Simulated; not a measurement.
# KSiO4F: one run, from forces to fields

The system is KSiO4F, a structure type of another compound, with these elements put in. Wanted, at the geometry given: gap or metal, charges, bonding, and the stress on the cell.

Computed, not measured: unnamed code, DFT, r2SCAN, no spin polarisation, plane waves, PAW.

## Step 1: The system as given

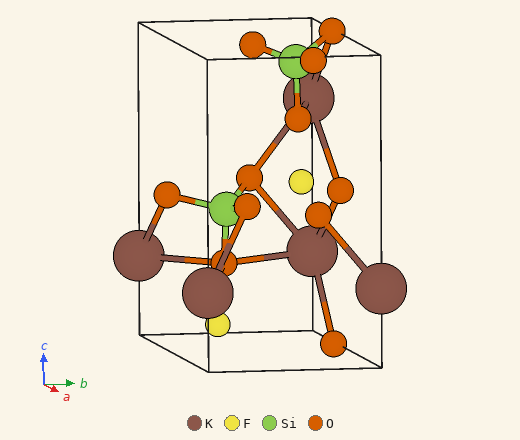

The cell, seen slightly off an axis (potassium brown, fluorine yellow, silicon green, oxygen orange).

Cell: a = 5.015 Å, b = 5.033 Å, c = 9.280 Å, α = 87.75°, β = 90.63°, γ = 62.23°. Nearest neighbours (Å) of the first eight atoms: K1: 9 O at 2.82 to 3.22, 1 Si at 3.21, 1 F at 3.24; K2: 8 O at 2.84 to 3.20; F3: 3 O at 1.72 to 1.81; F4: 3 O at 1.60 to 1.83; Si5: 3 O at 1.51 to 1.67; Si6: 2 O at 1.40 to 1.42; O7: 1 Si at 1.40; O8: 1 Si at 1.42.

As a file:

```xyz
14
Lattice="2.5874 4.2963 -0.0277 -2.6034 4.3056 0.1024 -0.2195 0.0728 9.2773" Properties=species:S:1:pos:R:3 pbc="T T T"
K    -0.0863    8.5954    2.4228
K    -2.6010    4.3651    7.0375
F     0.1037    2.8759    0.6931
F    -0.2288    5.7418    5.2230
Si   -0.2024    3.0667    4.0816
Si   -0.0682    5.7736    8.8399
O     0.2339    4.4651    9.2462
O     0.6783    6.9325    9.1778
O    -1.5314    5.8054    0.1239
O    -1.7450    2.8027    4.6529
O     0.5219    4.3333    4.4715
O     0.9028    1.7603    4.5858
O    -0.1327    2.9802    2.4801
O    -0.1299    5.7538    7.1190
```

Its first density is an earlier solution for the same cell, read from a checkpoint.

## Step 2: Self-consistent run

The input, input.yaml:

```yaml
crystal:
  lattice:
    - [2.58742332, 4.29633736, -0.02766909]
    - [-2.60343664, 4.30558326, 0.10236595]
    - [-0.21952514, 0.0728057, 9.27728239]
  atoms:
    - { symbol: K, position: [0.994249, 0.99994, 0.253085] }
    - { symbol: K, position: [0.032735, 0.968508, 0.74798] }
    - { symbol: F, position: [0.357809, 0.30969, 0.072357] }
    - { symbol: F, position: [0.644305, 0.681224, 0.55739] }
    - { symbol: Si, position: [0.333381, 0.37222, 0.436841] }
    - { symbol: Si, position: [0.692205, 0.634208, 0.947918] }
    - { symbol: O, position: [0.599426, 0.422109, 0.993785] }
    - { symbol: O, position: [0.972572, 0.622966, 0.985303] }
    - { symbol: O, position: [0.381765, 0.967332, 0.003817] }
    - { symbol: O, position: [0.00703, 0.635566, 0.494548] }
    - { symbol: O, position: [0.622201, 0.377457, 0.47968] }
    - { symbol: O, position: [0.396151, 0.005156, 0.495425] }
    - { symbol: O, position: [0.33088, 0.357529, 0.264371] }
    - { symbol: O, position: [0.671717, 0.653197, 0.762156] }
kpoints:
  mp_grid: { grid: [4, 4, 2], shift: [0.0, 0.0, 0.5] }
magnetization:
  spin_polarized: false
scf:
  occupations: { method: fermi_dirac }
  lower_state_search: "off"
  max_iter: 200
hamiltonian:
  pseudopotentials: { kind: paw }
  xc: r2scan
basis:
  ecutwfc: 500
  fft_grid_basis: typed
output:
  forces: true
  stress: true
  eigenvalues: true
  bader: true
  populations: true
  elf: true
  write_potential: true
  volumetric_format: npy
  dos:
    e_range: [-12, 8]
    de: 0.05
    projected: { site_lists: { F: [F], K: [K], O: [O], Si: [Si] } }
checkpoint:
  read: saved_state
```

What it wrote:

```text
Warning: RAYON_NUM_THREADS=1 ignored (pool sized by the plan → 1); use --threads N
Engine: dft, x86_64-unknown-linux-gnu
Pseudopotentials: kind: paw
Pseudopotential: K, paw, valence charge 9, recommended cutoff 500 eV (meta_gga), K.paw
Pseudopotential: F, paw, valence charge 7, recommended cutoff 500 eV (meta_gga), F.paw
Pseudopotential: Si, paw, valence charge 4, recommended cutoff 500 eV (meta_gga), Si.paw
Pseudopotential: O, paw, valence charge 6, recommended cutoff 500 eV (meta_gga), O.paw
Functional definition: r2SCAN
  parameter k0 = 0.174
  parameter k1 = 0.065
  parameter a1 = 4.9479
  exchange = r2scan_x(k0 = k0, k1 = k1, a1 = a1)
  correlation = r2scan_c
Crystal: 14 atoms, lattice volume = 206.984 Å³
Basis set: ecut = 500 eV, 5237 PW (Γ), exchange–correlation on 160×160×288 points (64 copies of the dense FFT grid, shifted against one another)
Bands: 58, of which v1, the nominal top of the filled ones, is band 44 counted from 1 (43 counted from 0)
Symmetry: 1 space group operations
Space group: P1 (ITA 1), of the structure as read, at distance tolerance 5.9e-5 Å
k-points: 16 of 32 (time reversal used)
Non-local potential: K, projectors of the file, l = 0: 3, l = 1: 2, l = 2: 2
Non-local potential: F, projectors of the file, l = 0: 2, l = 1: 2, l = 2: 1
Non-local potential: Si, projectors of the file, l = 0: 2, l = 1: 2, l = 2: 2
Non-local potential: O, projectors of the file, l = 0: 2, l = 1: 2, l = 2: 1
PAW form: soft (Blöchl's): semilocal exchange-correlation on the pseudo side does not see the compensation charge
PAW frozen core: K, regenerated for the run's functional (the file was generated under x = pbe(κ = 0.804, μ = 0.2195149727645171), c = pbe(β = 0.06672455060314922))
PAW frozen core: F, regenerated for the run's functional (the file was generated under x = pbe(κ = 0.804, μ = 0.2195149727645171), c = pbe(β = 0.06672455060314922))
PAW frozen core: Si, regenerated for the run's functional (the file was generated under x = pbe(κ = 0.804, μ = 0.2195149727645171), c = pbe(β = 0.06672455060314922))
PAW frozen core: O, regenerated for the run's functional (the file was generated under x = pbe(κ = 0.804, μ = 0.2195149727645171), c = pbe(β = 0.06672455060314922))
PAW one-centre angular grid: K, 302 points (default); XC on 160 Gauss nodes
PAW one-centre angular grid: F, 302 points (default); XC on 160 Gauss nodes
PAW one-centre angular grid: Si, 302 points (default); XC on 160 Gauss nodes
PAW one-centre angular grid: O, 302 points (default); XC on 160 Gauss nodes
Initial density: read from a saved state, or passed on in memory by an earlier SCF of this step, an earlier step, the calling program or the single point that the run made first
Initial wavefunctions: pseudopotential atomic-orbital guess
Functional: x = r2scan, c = r2scan; τ floored in thin density (d = 2e-4 eV/Å³)
iter 1 solved again at ethr=4.81e-6 eV; its pass at ethr=3.10e-3 eV (dr2=4.23e-3 eV) is discarded
SCF iter   1: F=-10510.802182 eV  HF=-10510.683224 eV  |F-HF|=1.19e-1  |Δ(HF+E_count)|=         —  Δρ=4.05e-3  dr2=3.38e-3  dr2_τ=4.82e-3  ethr=4.81e-6  ⟨swp⟩=3.1  Hψ=6555  notcnv=0
preconditioner: auto → LDOS  [metal: Δε(μ)=0.023 eV  Ē_g=14.453 eV  σ=0.100 eV  W_gap=0.06  n_scr=36 (ndim 8)  ℏωp=23.1 eV  f_vac=0.155  D(μ)=10.38/eV (n_scr^D=100)  β→1.0]
SCF iter   2: F=-10510.806540 eV  HF=-10510.806706 eV  |F-HF|=1.66e-4  |Δ(HF+E_count)|=   1.23e-1  Δρ=5.85e-4  dr2=4.22e-4  dr2_τ=7.34e-5  ethr=3.84e-6  ⟨swp⟩=2.0  Hψ=1920  notcnv=0
SCF iter   3: F=-10510.806696 eV  HF=-10510.806793 eV  |F-HF|=9.71e-5  |Δ(HF+E_count)|=   8.79e-5  Δρ=2.57e-4  dr2=1.21e-4  dr2_τ=8.91e-6  ethr=4.80e-7  ⟨swp⟩=3.0  Hψ=1909  notcnv=0
SCF iter   4: F=-10510.806749 eV  HF=-10510.806792 eV  |F-HF|=4.27e-5  |Δ(HF+E_count)|=   1.55e-6  Δρ=1.68e-4  dr2=4.85e-5  dr2_τ=2.84e-6  ethr=1.38e-7  ⟨swp⟩=1.0  Hψ=992  notcnv=0
SCF iter   5: F=-10510.806950 eV  HF=-10510.806969 eV  |F-HF|=1.88e-5  |Δ(HF+E_count)|=   1.77e-4  Δρ=1.08e-4  dr2=2.18e-5  dr2_τ=1.11e-6  ethr=5.51e-8  ⟨swp⟩=2.0  Hψ=976  notcnv=0
SCF iter   6: F=-10510.806963 eV  HF=-10510.806967 eV  |F-HF|=3.82e-6  |Δ(HF+E_count)|=   1.85e-6  Δρ=4.76e-5  dr2=4.37e-6  dr2_τ=2.43e-7  ethr=2.48e-8  ⟨swp⟩=2.0  Hψ=1011  notcnv=0
SCF iter   7: F=-10510.806966 eV  HF=-10510.806967 eV  |F-HF|=4.07e-7  |Δ(HF+E_count)|=   6.15e-7  Δρ=1.55e-5  dr2=5.00e-7  dr2_τ=2.69e-8  ethr=4.96e-9  ⟨swp⟩=2.0  Hψ=1013  notcnv=0
SCF iter   8: F=-10510.806967 eV  HF=-10510.806967 eV  |F-HF|=6.36e-8  |Δ(HF+E_count)|=   3.27e-8  Δρ=6.45e-6  dr2=8.23e-8  dr2_τ=4.03e-9  ethr=1.14e-10  ⟨swp⟩=11.1  Hψ=6714  notcnv=0
SCF 1 converged in 8 iterations: F = -10510.806967 eV  dr2 = 8.23e-8
SCF converged after 8 iterations
Free energy (F): -10510.806967 eV
Harris-Foulkes:  -10510.806967 eV  (|F-HF|=6.36e-8)
Internal energy: -10510.467912 eV  (E = F + TS)
E sigma→0 (E₀):  -10510.637439 eV
Entropy (-TS):   -0.339055 eV (-24.218 meV/atom)
Fermi energy:    1.961741 eV
--- Per-component energies (eV) ---
  E_band       = -649.889288
  E_kinetic    = 2421.202375
  E_local      = -6382.354440  (includes V_loc(G=0)·N_el)
  E_nonlocal   = 606.814548
  E_hartree    = 2316.859186
  E_xc         = -1112.519474
  E_vxc        = -1549.776415  (∫ρ·V_xc dr)
  E_paw        = -4294.582014  (= ΣΔE_a)
  E_vpaw       = -480.868270  (= ΣTr[D̂ρ^β])
  E_aug_tail   = 0.009949  (compensation charges beyond the density's cutoff)
  E_vtau       = 101.367954  (kinetic-family band-sum trace: ∫τ·v_τ [+ j·A + Jᵃ·Aᵃ] dr)
  E_ewald      = -4065.034495
  E_core_change = -0.863547  (= ΣΔE_core)
  E_smearing   = -0.339055  (= −TS)
  E_closure    = 0.000000  (closes the sum)
  Σ components = -10510.806967   (vs F -10510.806967, Δ=0.00e0)
--- Forces (eV/Å), atoms counted from 1 ---
  atom   1  K     -0.16672436     0.05088572    -0.44908183
  atom   2  K     -0.13403629    -0.03341205    -0.21262146
  atom   3  F      3.40493940    -2.00731069    -0.46111943
  atom   4  F     -3.84857859    -0.02235843    -0.26937154
  atom   5  Si    -2.21626910    -4.23372762     0.20413479
  atom   6  Si    -9.76698542     4.19546341    -6.67546236
  atom   7  O      3.87351617   -10.17609758     2.46724070
  atom   8  O      3.11545058     8.44124285     1.39635331
  atom   9  O     -0.00119901    -0.76692063    -0.17963552
  atom  10  O      3.86830719     3.08994476    -1.43599221
  atom  11  O      3.75296890     2.15119364     0.49463362
  atom  12  O     -1.49157964    -0.74961922    -0.18429303
  atom  13  O     -0.72459344    -0.20243213     1.88167767
  atom  14  O      0.33468192     0.26317562     3.42358073
  max |Σ_I F_I| component: 1.02e-4 eV/Å
--- Stress (GPa, compression-positive) ---
        5.755845       7.891838       4.082184
        7.891844      31.162223      -1.011633
        4.082181      -1.011637       8.997595
  P = ⅓ Tr σ = 15.3052 GPa (153.052 kbar)
--- Band table (eV; the first three rows and the last of 16) ---
  k-point 0: bands = ["-26.8417", "-26.7105", "-24.5243", "-23.4985", "-18.2131", "-17.6356", "-16.8031", "-16.7250", "-16.2315", "-16.0421", "-15.8257", "-15.3534", "-9.6126", "-9.5844", "-9.5351", "-9.4701", "-9.4296", "-9.4234", "-6.1930", "-5.6810", "-5.3954", "-5.1829", "-4.9923", "-4.1427", "-2.8858", "-2.1703", "-1.6085", "-1.2032", "-1.0725", "-0.8436", "-0.8041", "-0.5493", "-0.1320", "-0.0340", "0.0678", "0.3953", "0.5999", "0.7078", "0.8625", "0.9925", "1.2229", "1.4264", "1.7194", "1.9006", "1.9797", "2.2379", "2.2610", "2.8930", "7.9252", "9.0909", "10.8118", "11.2473", "11.6739", "12.0551", "12.2301", "12.3619", "12.5449", "12.6816"]
  k-point 1: bands = ["-26.8404", "-26.7094", "-24.5152", "-23.4881", "-18.2904", "-17.8636", "-16.7307", "-16.5718", "-16.2576", "-15.9886", "-15.7741", "-15.3509", "-9.6043", "-9.5793", "-9.5335", "-9.4662", "-9.4283", "-9.4207", "-6.4848", "-5.7601", "-5.2726", "-5.0643", "-4.8792", "-4.0395", "-2.5408", "-2.0038", "-1.7291", "-1.3723", "-1.2264", "-0.9360", "-0.7762", "-0.5880", "-0.3019", "-0.1182", "0.0610", "0.2670", "0.5315", "0.6696", "0.8095", "1.0071", "1.2697", "1.4309", "1.7171", "1.9554", "1.9830", "2.1396", "2.5005", "2.9938", "8.5862", "9.6222", "10.8588", "11.2484", "11.5586", "11.7905", "11.9709", "12.3293", "12.5378", "12.6556"]
  k-point 2: bands = ["-26.8404", "-26.7094", "-24.5152", "-23.4881", "-18.2867", "-17.8692", "-16.7371", "-16.5625", "-16.2573", "-15.9816", "-15.7819", "-15.3517", "-9.6044", "-9.5791", "-9.5332", "-9.4665", "-9.4280", "-9.4206", "-6.4716", "-5.7907", "-5.2854", "-5.0669", "-4.8355", "-4.0476", "-2.5211", "-2.1173", "-1.6177", "-1.3754", "-1.1935", "-0.9404", "-0.8422", "-0.5377", "-0.3053", "-0.1591", "0.0663", "0.2734", "0.4922", "0.6836", "0.8358", "1.0268", "1.2425", "1.4470", "1.6914", "1.9490", "2.0131", "2.1320", "2.5096", "2.9851", "8.6382", "9.5250", "10.9630", "11.2586", "11.4304", "11.8513", "11.9781", "12.3498", "12.4409", "12.6612"]
  k-point 15: bands = ["-26.8389", "-26.7076", "-24.5054", "-23.4712", "-18.4220", "-17.9993", "-16.6382", "-16.4524", "-16.2797", "-15.9563", "-15.7506", "-15.3563", "-9.6237", "-9.5651", "-9.5408", "-9.4724", "-9.4247", "-9.4074", "-6.6243", "-5.8636", "-5.1588", "-4.8911", "-4.7103", "-3.9621", "-2.3058", "-2.0859", "-1.6378", "-1.4277", "-1.3221", "-1.0808", "-0.8467", "-0.7977", "-0.3810", "-0.2239", "0.0473", "0.1600", "0.3431", "0.6419", "0.8340", "1.1212", "1.3209", "1.4978", "1.6303", "1.8245", "2.1361", "2.3152", "2.6652", "2.9375", "9.6611", "9.9000", "10.9276", "11.2352", "11.5294", "11.7902", "12.0037", "12.2536", "12.4745", "12.5698"]
--- Löwdin populations: 14 sites ---
  site symbol       q [e]
     0      K      8.1354
     1      K      8.1391
     2      F      6.8745
     3      F      6.8162
     4     Si      2.3577
     5     Si      2.2806
     6      O      6.5720
     7      O      6.7227
     8      O      6.4680
     9      O      6.6383
    10      O      6.5942
    11      O      6.4270
    12      O      6.6653
    13      O      6.6435
  spilling = 0.007564 (of n_electrons = 88.000000)
--- Bader charges: 14 sites ---
  site symbol  charge [e]  shift [e]
     0      K      0.8967     0.0000
     1      K      0.8981     0.0000
     2      F      0.0430     0.0003
     3      F      0.0787     0.0011
     4     Si      3.2241     0.0115
     5     Si      3.2904     0.0111
     6      O     -1.0996     0.0036
     7      O     -1.3083     0.0029
     8      O     -0.8047     0.0022
     9      O     -1.1417     0.0030
    10      O     -1.1064     0.0032
    11      O     -0.7597     0.0032
    12      O     -1.1577     0.0034
    13      O     -1.0529     0.0025
  estimated error of the sums over rays = 5.5e-4 e
```

Run time: 7.7 min. Hardware: 1 thread of an x86-64 CPU, shared host; peak memory 1 GiB.

## Step 3: How far from equilibrium

Sizes of the largest forces and where they point against the nearest neighbour:

```
atom  force (eV/Å)  nearest  distance (Å)     direction
 Si6        12.552       O7          1.40  away from it
  O7        11.164      Si6          1.40  away from it
  O8         9.106      Si6          1.42  away from it
 O10         5.155      Si5          1.67    towards it
 Si5         4.783      O11          1.51  away from it
 O11         4.354      Si5          1.51  away from it
  F3         3.979       O7          1.72        across
  F4         3.858      O12          1.60    towards it
```

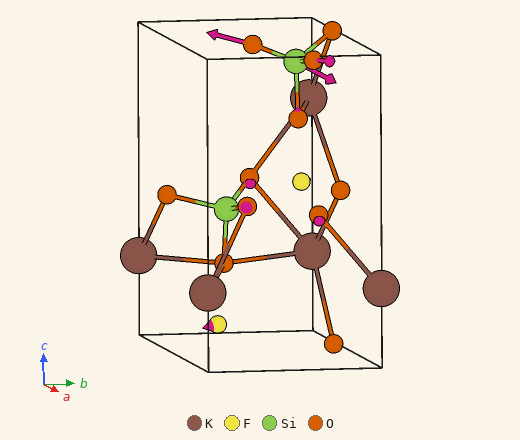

Forces as arrows; the longest is 12.55 eV/Å.

Principal stresses (compression positive): 1.23, 11.27, 33.41 GPa; their mean, the pressure, is 15.31 GPa.

## Step 4: Total and projected density of states

Counts of states in windows (eV from the Fermi level; tetrahedra), total and projected:

| from | to | total | F p | O p |
| --- | --- | --- | --- | --- |
| -8.0 | -7.0 | 4.32 | 2.33 | 1.72 |
| -7.0 | -6.0 | 4.62 | 2.79 | 1.63 |
| -6.0 | -5.0 | 1.05 | 0.68 | 0.34 |
| -5.0 | -4.0 | 2.59 | 0.21 | 1.76 |
| -4.0 | -3.0 | 8.68 | 0.55 | 6.63 |
| -3.0 | -2.0 | 8.70 | 0.52 | 7.34 |
| -2.0 | -1.0 | 10.00 | 0.33 | 9.14 |
| -1.0 | 0.0 | 9.88 | 1.01 | 8.49 |
| 0.0 | 1.0 | 6.46 | 1.68 | 4.44 |
| 1.0 | 2.0 | 1.63 | 0.52 | 0.99 |
| 2.0 | 3.0 | 0.00 | 0.00 | 0.00 |
| 3.0 | 4.0 | 0.00 | 0.00 | 0.00 |
| 4.0 | 5.0 | 0.00 | 0.00 | 0.00 |

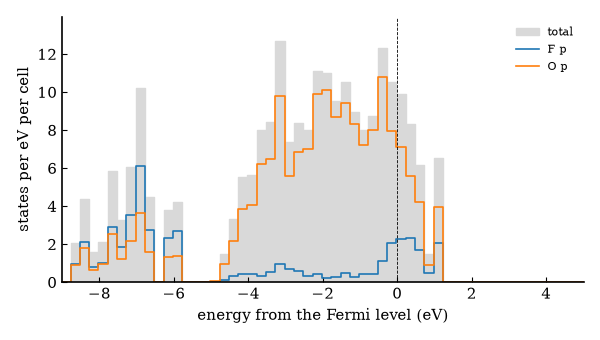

Total and projected density of states, in bins of 0.25 eV.

## Step 5: Atomic charges

By element, from the tables in the log (a charge is positive for electrons lost):

| element | atoms | Bader charge (e) | Bader volume (Å³) | Löwdin charge (e) |
| --- | --- | --- | --- | --- |
| K | 2 | +0.90 | 20.6 to 20.9 | +0.86 to +0.87 |
| F | 2 | +0.04 to +0.08 | 8.1 to 8.9 | +0.12 to +0.18 |
| Si | 2 | +3.22 to +3.29 | 2.7 to 3.3 | +1.64 to +1.72 |
| O | 8 | -1.31 to -0.76 | 15.9 to 17.5 | -0.72 to -0.43 |

The Löwdin projection spills 0.8 % of the electrons and depends on the orbitals chosen; where it disagrees with Bader's partition, neither is an observable.

## Step 6: Maps of the fields

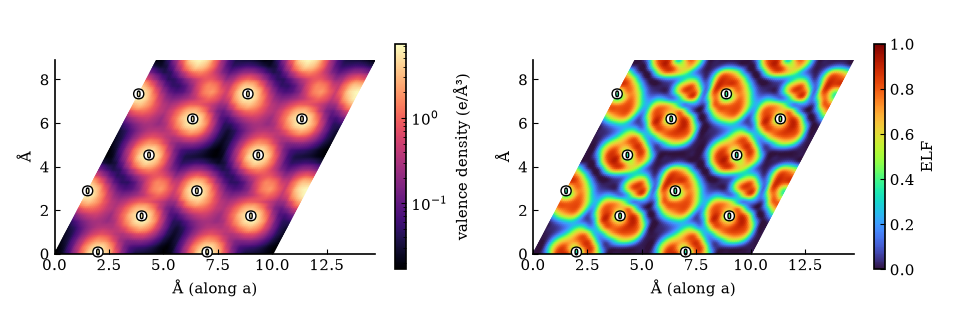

Valence density (left, log scale) and ELF (right) in the plane spanned by a and b at height 0.495 along c (axes of the input's cell); atoms within 0.2 Å are lettered, 2×2 cells. These are the smooth PAW fields, not the true ones near the nuclei.

Along short contacts, where the density is least:

| contact | length (Å) | minimum at (fraction) | density (e/Å³) | ELF |
| --- | --- | --- | --- | --- |
| Si6–O7 | 1.403 | no inner minimum | – | – |
| F4–O12 | 1.599 | 0.53 | 1.180 | 0.41 |
| K1–O10 | 2.820 | 0.50 | 0.096 | 0.03 |
| K1–Si5 | 3.207 | 0.47 | 0.073 | 0.03 |

## Step 7: Results

| quantity | value |
| --- | --- |
| largest force | 12.552 eV/Å on Si6 |
| pressure | 15.3 GPa |
| formation energy (elements from separate runs) | -0.43 eV/atom |
| character | not settled: levels touch at the Fermi level |
| Bader charges | K +0.90, F +0.04 to +0.08, Si +3.22 to +3.29, O -1.31 to -0.76 e |

In words: Counted by bands, filled and empty levels lie 0.02 eV apart on this mesh, so the states at the Fermi level come from bands that touch or from narrow, localised levels; whether the cell conducts is not settled here. Forces reach 12.6 eV/Å, so the geometry is far from rest and the levels are not those of the relaxed cell. By Bader's partition Si gives up most (+3.26 e) and O takes most (-1.05 e). The atoms are not at rest: the largest force, 12.55 eV/Å, acts on Si6. The geometry is far from any minimum; its shortest contact is 1.40 Å. Set against separate runs on the elements (K bcc, F2 molecule, Si diamond, O2 molecule), it forms at -0.43 eV per atom, so it holds against falling apart into elements.

Keep in mind: the k mesh is coarse if the cell is a metal; atoms or cell far from equilibrium.
